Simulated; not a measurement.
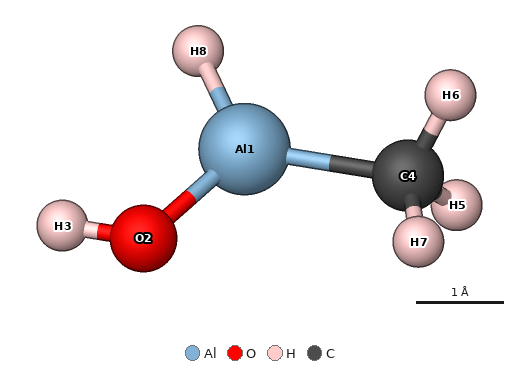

Figure 1. The input geometry (ball-and-stick view, seen at a tilt; atoms are numbered from 1 in the order of the input). Sticks mark near contacts.

Run report: CH$_{5}$AlO, molecular dynamics (part 1 of 3)

- system: CH$_{5}$AlO
- method: RKS PBE-D4/6-31G*

It belongs to a series of runs on one base structure; here: dynamics from the start. Figures and captions count atoms from 1; the log counts them from 0 in places.

**The program's output**
```
Engine: dft, x86_64-unknown-linux-gnu
Functional definition: PBE
  parameter kappa = 0.804
  parameter beta = 0.06672455060314922
  exchange = pbe_x(kappa = kappa, mu = beta*pi^2/3)
  correlation = pbe_c(beta = beta)
734 factors; their error is unknown
mean field evaluation 1: about -9743.3822 eV, gradient 7.7e1 eV
mean field evaluation 2: about -9678.7143 eV, gradient 1.7e2 eV
mean field evaluation 4: about -9755.0972 eV, gradient 1.3e1 eV
mean field evaluation 8: about -9755.5335 eV, gradient 1.3e-1 eV
mean field evaluation 16: about -9755.5031 eV, gradient 2.4e-5 eV
mean field -9755.50313513 eV, -358.5081276984 hartree, gradient 2.4e-5 eV, S^2 0.000000; 0 other end points of the search recorded, 0 dependent functions left out
the calculation of the forces begins
reference -9755.50317521 eV, -358.5081291715 hartree; 16, 16 occupied and 43, 43 virtual orbitals, 734 factors
md step     0: t =     0.00 fs  T =   612.5 K  F+E_penalty+E_count = -9755.60388498 eV  E_kin = 0.633374 eV  (24 SCF iters)
these checks for a lower state are left out or cut short: starts, cluster_reference, orbital_swaps, neighbouring_geometries, increment
734 factors; their error is unknown
mean field -9755.45790094 eV, -358.5064653727 hartree, gradient 1.4e-5 eV, S^2 0.000000; 0 other end points of the search recorded, 0 dependent functions left out
the calculation of the forces begins
reference -9755.45794119 eV, -358.5064668520 hartree; 16, 16 occupied and 43, 43 virtual orbitals, 734 factors
md step     1: t =     1.00 fs  T =   561.0 K  F+E_penalty+E_count = -9755.55856669 eV  E_kin = 0.580103 eV  (27 SCF iters, 3 dispersion substeps)
[... from here on the SCF iterations and repeated set-up lines of each step are left out, up to the last step ...]
md step     2: t =     2.00 fs  T =   476.9 K  F+E_penalty+E_count = -9755.45382047 eV  E_kin = 0.493173 eV  (27 SCF iters, 3 dispersion substeps)
md step     3: t =     3.00 fs  T =   381.7 K  F+E_penalty+E_count = -9755.35321444 eV  E_kin = 0.394658 eV  (27 SCF iters, 3 dispersion substeps)
md step     4: t =     4.00 fs  T =   330.2 K  F+E_penalty+E_count = -9755.29200579 eV  E_kin = 0.341497 eV  (27 SCF iters, 3 dispersion substeps)
md step     5: t =     5.00 fs  T =   290.2 K  F+E_penalty+E_count = -9755.25521984 eV  E_kin = 0.300102 eV  (27 SCF iters, 3 dispersion substeps)
md step     6: t =     6.00 fs  T =   251.6 K  F+E_penalty+E_count = -9755.21316226 eV  E_kin = 0.260203 eV  (27 SCF iters, 3 dispersion substeps)
md step     7: t =     7.00 fs  T =   204.1 K  F+E_penalty+E_count = -9755.16021097 eV  E_kin = 0.211066 eV  (27 SCF iters, 3 dispersion substeps)
md step     8: t =     8.00 fs  T =   191.9 K  F+E_penalty+E_count = -9755.14736915 eV  E_kin = 0.198424 eV  (27 SCF iters, 3 dispersion substeps)
md step     9: t =     9.00 fs  T =   248.2 K  F+E_penalty+E_count = -9755.21368841 eV  E_kin = 0.256630 eV  (27 SCF iters, 3 dispersion substeps)
md step    10: t =    10.00 fs  T =   342.0 K  F+E_penalty+E_count = -9755.31245746 eV  E_kin = 0.353701 eV  (27 SCF iters, 3 dispersion substeps)
md step    11: t =    11.00 fs  T =   370.3 K  F+E_penalty+E_count = -9755.36213245 eV  E_kin = 0.382885 eV  (27 SCF iters, 3 dispersion substeps)
md step    12: t =    12.00 fs  T =   340.4 K  F+E_penalty+E_count = -9755.34168452 eV  E_kin = 0.352015 eV  (26 SCF iters, 3 dispersion substeps)
md step    13: t =    13.00 fs  T =   288.5 K  F+E_penalty+E_count = -9755.28724788 eV  E_kin = 0.298363 eV  (27 SCF iters, 3 dispersion substeps)
md step    14: t =    14.00 fs  T =   248.3 K  F+E_penalty+E_count = -9755.24375037 eV  E_kin = 0.256712 eV  (27 SCF iters, 3 dispersion substeps)
md step    15: t =    15.00 fs  T =   236.4 K  F+E_penalty+E_count = -9755.22927252 eV  E_kin = 0.244460 eV  (26 SCF iters, 3 dispersion substeps)
md step    16: t =    16.00 fs  T =   237.4 K  F+E_penalty+E_count = -9755.23181302 eV  E_kin = 0.245458 eV  (27 SCF iters, 3 dispersion substeps)
md step    17: t =    17.00 fs  T =   231.5 K  F+E_penalty+E_count = -9755.22868995 eV  E_kin = 0.239380 eV  (25 SCF iters, 3 dispersion substeps)
md step    18: t =    18.00 fs  T =   235.7 K  F+E_penalty+E_count = -9755.21473382 eV  E_kin = 0.243731 eV  (26 SCF iters, 3 dispersion substeps)
md step    19: t =    19.00 fs  T =   245.0 K  F+E_penalty+E_count = -9755.21986040 eV  E_kin = 0.253374 eV  (27 SCF iters, 3 dispersion substeps)
md step    20: t =    20.00 fs  T =   302.7 K  F+E_penalty+E_count = -9755.28258170 eV  E_kin = 0.312979 eV  (27 SCF iters, 3 dispersion substeps)
md step    21: t =    21.00 fs  T =   393.7 K  F+E_penalty+E_count = -9755.37204944 eV  E_kin = 0.407086 eV  (27 SCF iters, 3 dispersion substeps)
md step    22: t =    22.00 fs  T =   444.1 K  F+E_penalty+E_count = -9755.42567383 eV  E_kin = 0.459253 eV  (26 SCF iters, 3 dispersion substeps)
md step    23: t =    23.00 fs  T =   447.2 K  F+E_penalty+E_count = -9755.43117290 eV  E_kin = 0.462468 eV  (27 SCF iters, 3 dispersion substeps)
md step    24: t =    24.00 fs  T =   429.9 K  F+E_penalty+E_count = -9755.41556466 eV  E_kin = 0.444597 eV  (27 SCF iters, 3 dispersion substeps)
md step    25: t =    25.00 fs  T =   416.2 K  F+E_penalty+E_count = -9755.40746662 eV  E_kin = 0.430419 eV  (27 SCF iters, 3 dispersion substeps)
md step    26: t =    26.00 fs  T =   392.5 K  F+E_penalty+E_count = -9755.41036376 eV  E_kin = 0.405920 eV  (27 SCF iters, 3 dispersion substeps)
md step    27: t =    27.00 fs  T =   390.8 K  F+E_penalty+E_count = -9755.40483572 eV  E_kin = 0.404093 eV  (27 SCF iters, 3 dispersion substeps)
md step    28: t =    28.00 fs  T =   345.5 K  F+E_penalty+E_count = -9755.36880947 eV  E_kin = 0.357235 eV  (26 SCF iters, 3 dispersion substeps)
md step    29: t =    29.00 fs  T =   288.0 K  F+E_penalty+E_count = -9755.30863125 eV  E_kin = 0.297844 eV  (27 SCF iters, 3 dispersion substeps)
md step    30: t =    30.00 fs  T =   244.2 K  F+E_penalty+E_count = -9755.26619729 eV  E_kin = 0.252489 eV  (27 SCF iters, 3 dispersion substeps)
md step    31: t =    31.00 fs  T =   243.9 K  F+E_penalty+E_count = -9755.26697014 eV  E_kin = 0.252230 eV  (27 SCF iters, 3 dispersion substeps)
md step    32: t =    32.00 fs  T =   266.2 K  F+E_penalty+E_count = -9755.27809943 eV  E_kin = 0.275262 eV  (26 SCF iters, 3 dispersion substeps)
md step    33: t =    33.00 fs  T =   253.4 K  F+E_penalty+E_count = -9755.26393873 eV  E_kin = 0.262010 eV  (27 SCF iters, 3 dispersion substeps)
md step    34: t =    34.00 fs  T =   233.1 K  F+E_penalty+E_count = -9755.23890756 eV  E_kin = 0.241034 eV  (27 SCF iters, 3 dispersion substeps)
md step    35: t =    35.00 fs  T =   221.4 K  F+E_penalty+E_count = -9755.23376578 eV  E_kin = 0.228894 eV  (27 SCF iters, 3 dispersion substeps)
md step    36: t =    36.00 fs  T =   247.0 K  F+E_penalty+E_count = -9755.25322154 eV  E_kin = 0.255468 eV  (26 SCF iters, 3 dispersion substeps)
md step    37: t =    37.00 fs  T =   262.6 K  F+E_penalty+E_count = -9755.27948072 eV  E_kin = 0.271566 eV  (27 SCF iters, 3 dispersion substeps)
md step    38: t =    38.00 fs  T =   287.3 K  F+E_penalty+E_count = -9755.30037855 eV  E_kin = 0.297099 eV  (26 SCF iters, 3 dispersion substeps)
md step    39: t =    39.00 fs  T =   300.6 K  F+E_penalty+E_count = -9755.30365712 eV  E_kin = 0.310831 eV  (27 SCF iters, 3 dispersion substeps)
md step    40: t =    40.00 fs  T =   291.7 K  F+E_penalty+E_count = -9755.29282456 eV  E_kin = 0.301666 eV  (27 SCF iters, 3 dispersion substeps)
md step    41: t =    41.00 fs  T =   299.8 K  F+E_penalty+E_count = -9755.30433447 eV  E_kin = 0.309999 eV  (27 SCF iters, 3 dispersion substeps)
md step    42: t =    42.00 fs  T =   354.6 K  F+E_penalty+E_count = -9755.35469587 eV  E_kin = 0.366688 eV  (27 SCF iters, 3 dispersion substeps)
md step    43: t =    43.00 fs  T =   388.6 K  F+E_penalty+E_count = -9755.40391836 eV  E_kin = 0.401844 eV  (26 SCF iters, 3 dispersion substeps)
md step    44: t =    44.00 fs  T =   404.8 K  F+E_penalty+E_count = -9755.41475416 eV  E_kin = 0.418618 eV  (27 SCF iters, 3 dispersion substeps)
md step    45: t =    45.00 fs  T =   396.3 K  F+E_penalty+E_count = -9755.39624374 eV  E_kin = 0.409758 eV  (27 SCF iters, 3 dispersion substeps)
md step    46: t =    46.00 fs  T =   375.8 K  F+E_penalty+E_count = -9755.38185007 eV  E_kin = 0.388632 eV  (26 SCF iters, 3 dispersion substeps)
md step    47: t =    47.00 fs  T =   379.1 K  F+E_penalty+E_count = -9755.38375210 eV  E_kin = 0.392065 eV  (27 SCF iters, 3 dispersion substeps)
md step    48: t =    48.00 fs  T =   395.8 K  F+E_penalty+E_count = -9755.38366242 eV  E_kin = 0.409285 eV  (27 SCF iters, 3 dispersion substeps)
md step    49: t =    49.00 fs  T =   384.3 K  F+E_penalty+E_count = -9755.35872433 eV  E_kin = 0.397414 eV  (26 SCF iters, 3 dispersion substeps)
md step    50: t =    50.00 fs  T =   343.8 K  F+E_penalty+E_count = -9755.30397156 eV  E_kin = 0.355510 eV  (26 SCF iters, 3 dispersion substeps)
md step    51: t =    51.00 fs  T =   300.4 K  F+E_penalty+E_count = -9755.23941080 eV  E_kin = 0.310593 eV  (27 SCF iters, 3 dispersion substeps)
md step    52: t =    52.00 fs  T =   278.4 K  F+E_penalty+E_count = -9755.21496301 eV  E_kin = 0.287877 eV  (26 SCF iters, 3 dispersion substeps)
md step    53: t =    53.00 fs  T =   313.3 K  F+E_penalty+E_count = -9755.25235821 eV  E_kin = 0.323987 eV  (27 SCF iters, 3 dispersion substeps)
md step    54: t =    54.00 fs  T =   362.5 K  F+E_penalty+E_count = -9755.29853104 eV  E_kin = 0.374872 eV  (27 SCF iters, 3 dispersion substeps)
md step    55: t =    55.00 fs  T =   376.5 K  F+E_penalty+E_count = -9755.30764307 eV  E_kin = 0.389364 eV  (27 SCF iters, 3 dispersion substeps)
md step    56: t =    56.00 fs  T =   369.7 K  F+E_penalty+E_count = -9755.29299075 eV  E_kin = 0.382273 eV  (24 SCF iters, 3 dispersion substeps)
md step    57: t =    57.00 fs  T =   358.8 K  F+E_penalty+E_count = -9755.28191173 eV  E_kin = 0.371001 eV  (27 SCF iters, 3 dispersion substeps)
md step    58: t =    58.00 fs  T =   354.9 K  F+E_penalty+E_count = -9755.27074817 eV  E_kin = 0.366988 eV  (27 SCF iters, 3 dispersion substeps)
md step    59: t =    59.00 fs  T =   329.0 K  F+E_penalty+E_count = -9755.24358925 eV  E_kin = 0.340219 eV  (27 SCF iters, 3 dispersion substeps)
md step    60: t =    60.00 fs  T =   296.0 K  F+E_penalty+E_count = -9755.20547464 eV  E_kin = 0.306105 eV  (26 SCF iters, 3 dispersion substeps)
md step    61: t =    61.00 fs  T =   262.7 K  F+E_penalty+E_count = -9755.16327130 eV  E_kin = 0.271619 eV  (26 SCF iters, 3 dispersion substeps)
md step    62: t =    62.00 fs  T =   222.5 K  F+E_penalty+E_count = -9755.11685785 eV  E_kin = 0.230110 eV  (27 SCF iters, 3 dispersion substeps)
md step    63: t =    63.00 fs  T =   210.8 K  F+E_penalty+E_count = -9755.10229586 eV  E_kin = 0.217976 eV  (27 SCF iters, 3 dispersion substeps)
md step    64: t =    64.00 fs  T =   268.5 K  F+E_penalty+E_count = -9755.15973844 eV  E_kin = 0.277688 eV  (27 SCF iters, 3 dispersion substeps)
md step    65: t =    65.00 fs  T =   358.1 K  F+E_penalty+E_count = -9755.25858363 eV  E_kin = 0.370329 eV  (27 SCF iters, 3 dispersion substeps)
md step    66: t =    66.00 fs  T =   419.1 K  F+E_penalty+E_count = -9755.32486343 eV  E_kin = 0.433434 eV  (27 SCF iters, 3 dispersion substeps)
md step    67: t =    67.00 fs  T =   445.3 K  F+E_penalty+E_count = -9755.34084349 eV  E_kin = 0.460452 eV  (27 SCF iters, 3 dispersion substeps)
md step    68: t =    68.00 fs  T =   455.1 K  F+E_penalty+E_count = -9755.34744693 eV  E_kin = 0.470575 eV  (27 SCF iters, 3 dispersion substeps)
md step    69: t =    69.00 fs  T =   451.2 K  F+E_penalty+E_count = -9755.36609879 eV  E_kin = 0.466586 eV  (27 SCF iters, 3 dispersion substeps)
md step    70: t =    70.00 fs  T =   482.8 K  F+E_penalty+E_count = -9755.37468155 eV  E_kin = 0.499238 eV  (27 SCF iters, 3 dispersion substeps)
md step    71: t =    71.00 fs  T =   466.0 K  F+E_penalty+E_count = -9755.36004255 eV  E_kin = 0.481847 eV  (27 SCF iters, 3 dispersion substeps)
md step    72: t =    72.00 fs  T =   427.1 K  F+E_penalty+E_count = -9755.32132312 eV  E_kin = 0.441682 eV  (27 SCF iters, 3 dispersion substeps)
md step    73: t =    73.00 fs  T =   382.0 K  F+E_penalty+E_count = -9755.26506258 eV  E_kin = 0.395017 eV  (27 SCF iters, 3 dispersion substeps)
md step    74: t =    74.00 fs  T =   317.9 K  F+E_penalty+E_count = -9755.21801323 eV  E_kin = 0.328783 eV  (26 SCF iters, 3 dispersion substeps)
md step    75: t =    75.00 fs  T =   299.9 K  F+E_penalty+E_count = -9755.20321263 eV  E_kin = 0.310167 eV  (26 SCF iters, 3 dispersion substeps)
md step    76: t =    76.00 fs  T =   282.0 K  F+E_penalty+E_count = -9755.19437187 eV  E_kin = 0.291564 eV  (27 SCF iters, 3 dispersion substeps)
md step    77: t =    77.00 fs  T =   259.0 K  F+E_penalty+E_count = -9755.17433265 eV  E_kin = 0.267837 eV  (27 SCF iters, 3 dispersion substeps)
md step    78: t =    78.00 fs  T =   271.8 K  F+E_penalty+E_count = -9755.17585842 eV  E_kin = 0.281078 eV  (26 SCF iters, 3 dispersion substeps)
md step    79: t =    79.00 fs  T =   301.3 K  F+E_penalty+E_count = -9755.22214540 eV  E_kin = 0.311575 eV  (27 SCF iters, 3 dispersion substeps)
md step    80: t =    80.00 fs  T =   359.7 K  F+E_penalty+E_count = -9755.28525893 eV  E_kin = 0.371944 eV  (27 SCF iters, 3 dispersion substeps)
md step    81: t =    81.00 fs  T =   416.5 K  F+E_penalty+E_count = -9755.32556764 eV  E_kin = 0.430673 eV  (27 SCF iters, 3 dispersion substeps)
md step    82: t =    82.00 fs  T =   444.8 K  F+E_penalty+E_count = -9755.33844195 eV  E_kin = 0.459914 eV  (27 SCF iters, 3 dispersion substeps)
md step    83: t =    83.00 fs  T =   442.9 K  F+E_penalty+E_count = -9755.33749933 eV  E_kin = 0.458039 eV  (27 SCF iters, 3 dispersion substeps)
md step    84: t =    84.00 fs  T =   425.8 K  F+E_penalty+E_count = -9755.33299933 eV  E_kin = 0.440293 eV  (27 SCF iters, 3 dispersion substeps)
md step    85: t =    85.00 fs  T =   436.4 K  F+E_penalty+E_count = -9755.33350845 eV  E_kin = 0.451299 eV  (27 SCF iters, 3 dispersion substeps)
md step    86: t =    86.00 fs  T =   421.2 K  F+E_penalty+E_count = -9755.33073055 eV  E_kin = 0.435557 eV  (27 SCF iters, 3 dispersion substeps)
md step    87: t =    87.00 fs  T =   383.7 K  F+E_penalty+E_count = -9755.29127097 eV  E_kin = 0.396774 eV  (27 SCF iters, 3 dispersion substeps)
md step    88: t =    88.00 fs  T =   303.7 K  F+E_penalty+E_count = -9755.21423806 eV  E_kin = 0.314077 eV  (26 SCF iters, 3 dispersion substeps)
md step    89: t =    89.00 fs  T =   282.5 K  F+E_penalty+E_count = -9755.18048932 eV  E_kin = 0.292172 eV  (27 SCF iters, 3 dispersion substeps)
md step    90: t =    90.00 fs  T =   340.7 K  F+E_penalty+E_count = -9755.24458741 eV  E_kin = 0.352353 eV  (26 SCF iters, 3 dispersion substeps)
md step    91: t =    91.00 fs  T =   430.9 K  F+E_penalty+E_count = -9755.33912315 eV  E_kin = 0.445543 eV  (27 SCF iters, 3 dispersion substeps)
md step    92: t =    92.00 fs  T =   492.1 K  F+E_penalty+E_count = -9755.38142890 eV  E_kin = 0.508882 eV  (27 SCF iters, 3 dispersion substeps)
md step    93: t =    93.00 fs  T =   490.8 K  F+E_penalty+E_count = -9755.35949429 eV  E_kin = 0.507571 eV  (27 SCF iters, 3 dispersion substeps)
md step    94: t =    94.00 fs  T =   448.4 K  F+E_penalty+E_count = -9755.30799455 eV  E_kin = 0.463700 eV  (26 SCF iters, 3 dispersion substeps)
md step    95: t =    95.00 fs  T =   433.5 K  F+E_penalty+E_count = -9755.27127349 eV  E_kin = 0.448249 eV  (27 SCF iters, 3 dispersion substeps)
md step    96: t =    96.00 fs  T =   426.0 K  F+E_penalty+E_count = -9755.26807518 eV  E_kin = 0.440503 eV  (26 SCF iters, 3 dispersion substeps)
md step    97: t =    97.00 fs  T =   425.8 K  F+E_penalty+E_count = -9755.27717618 eV  E_kin = 0.440349 eV  (27 SCF iters, 3 dispersion substeps)
md step    98: t =    98.00 fs  T =   399.9 K  F+E_penalty+E_count = -9755.24903828 eV  E_kin = 0.413521 eV  (27 SCF iters, 3 dispersion substeps)
md step    99: t =    99.00 fs  T =   320.9 K  F+E_penalty+E_count = -9755.16761232 eV  E_kin = 0.331822 eV  (27 SCF iters, 3 dispersion substeps)
md step   100: t =   100.00 fs  T =   264.9 K  F+E_penalty+E_count = -9755.10138683 eV  E_kin = 0.273951 eV  (26 SCF iters, 3 dispersion substeps)
md step   101: t =   101.00 fs  T =   283.1 K  F+E_penalty+E_count = -9755.13427549 eV  E_kin = 0.292759 eV  (26 SCF iters, 3 dispersion substeps)
md step   102: t =   102.00 fs  T =   368.3 K  F+E_penalty+E_count = -9755.22215634 eV  E_kin = 0.380851 eV  (27 SCF iters, 3 dispersion substeps)
md step   103: t =   103.00 fs  T =   414.1 K  F+E_penalty+E_count = -9755.25573573 eV  E_kin = 0.428220 eV  (27 SCF iters, 3 dispersion substeps)
md step   104: t =   104.00 fs  T =   379.9 K  F+E_penalty+E_count = -9755.21720450 eV  E_kin = 0.392894 eV  (27 SCF iters, 3 dispersion substeps)
md step   105: t =   105.00 fs  T =   333.5 K  F+E_penalty+E_count = -9755.16421671 eV  E_kin = 0.344881 eV  (27 SCF iters, 3 dispersion substeps)
md step   106: t =   106.00 fs  T =   339.1 K  F+E_penalty+E_count = -9755.16179044 eV  E_kin = 0.350668 eV  (26 SCF iters, 3 dispersion substeps)
md step   107: t =   107.00 fs  T =   420.4 K  F+E_penalty+E_count = -9755.23324583 eV  E_kin = 0.434776 eV  (27 SCF iters, 3 dispersion substeps)
md step   108: t =   108.00 fs  T =   513.0 K  F+E_penalty+E_count = -9755.33986873 eV  E_kin = 0.530481 eV  (26 SCF iters, 3 dispersion substeps)
md step   109: t =   109.00 fs  T =   567.6 K  F+E_penalty+E_count = -9755.41027418 eV  E_kin = 0.586939 eV  (27 SCF iters, 3 dispersion substeps)
md step   110: t =   110.00 fs  T =   569.3 K  F+E_penalty+E_count = -9755.39232410 eV  E_kin = 0.588711 eV  (26 SCF iters, 3 dispersion substeps)
md step   111: t =   111.00 fs  T =   493.7 K  F+E_penalty+E_count = -9755.32116824 eV  E_kin = 0.510568 eV  (26 SCF iters, 3 dispersion substeps)
md step   112: t =   112.00 fs  T =   466.7 K  F+E_penalty+E_count = -9755.29753417 eV  E_kin = 0.482554 eV  (27 SCF iters, 3 dispersion substeps)
md step   113: t =   113.00 fs  T =   493.5 K  F+E_penalty+E_count = -9755.32102048 eV  E_kin = 0.510333 eV  (27 SCF iters, 3 dispersion substeps)
md step   114: t =   114.00 fs  T =   492.8 K  F+E_penalty+E_count = -9755.31239235 eV  E_kin = 0.509632 eV  (25 SCF iters, 3 dispersion substeps)
md step   115: t =   115.00 fs  T =   444.0 K  F+E_penalty+E_count = -9755.26011124 eV  E_kin = 0.459158 eV  (27 SCF iters, 3 dispersion substeps)
md step   116: t =   116.00 fs  T =   404.4 K  F+E_penalty+E_count = -9755.21609304 eV  E_kin = 0.418205 eV  (27 SCF iters, 3 dispersion substeps)
md step   117: t =   117.00 fs  T =   414.0 K  F+E_penalty+E_count = -9755.22194994 eV  E_kin = 0.428099 eV  (27 SCF iters, 3 dispersion substeps)
md step   118: t =   118.00 fs  T =   474.3 K  F+E_penalty+E_count = -9755.27495779 eV  E_kin = 0.490434 eV  (27 SCF iters, 3 dispersion substeps)
md step   119: t =   119.00 fs  T =   523.3 K  F+E_penalty+E_count = -9755.33015262 eV  E_kin = 0.541086 eV  (27 SCF iters, 3 dispersion substeps)
md step   120: t =   120.00 fs  T =   526.8 K  F+E_penalty+E_count = -9755.32463959 eV  E_kin = 0.544743 eV  (26 SCF iters, 3 dispersion substeps)
md step   121: t =   121.00 fs  T =   449.3 K  F+E_penalty+E_count = -9755.22704971 eV  E_kin = 0.464655 eV  (27 SCF iters, 3 dispersion substeps)
md step   122: t =   122.00 fs  T =   351.2 K  F+E_penalty+E_count = -9755.11644529 eV  E_kin = 0.363208 eV  (27 SCF iters, 3 dispersion substeps)
md step   123: t =   123.00 fs  T =   346.7 K  F+E_penalty+E_count = -9755.11037604 eV  E_kin = 0.358474 eV  (26 SCF iters, 3 dispersion substeps)
md step   124: t =   124.00 fs  T =   394.7 K  F+E_penalty+E_count = -9755.15157646 eV  E_kin = 0.408174 eV  (27 SCF iters, 3 dispersion substeps)
md step   125: t =   125.00 fs  T =   389.3 K  F+E_penalty+E_count = -9755.13298653 eV  E_kin = 0.402555 eV  (26 SCF iters, 3 dispersion substeps)
```

Timing: the PBE-D4/6-31G* dynamics run behind this (8 atoms in its input) took 7.8 min (wall time) on one thread of Intel Xeon Platinum 8259CL (Skylake/Cascade Lake), with a peak memory of 0.12 GiB. Command: `dft run input.yaml --threads 1 --pin off --max-ram 2048MiB --backend cpu --events-out ev --progress --plain --runs-dir out`. The host was shared with other jobs. The program was a development build.
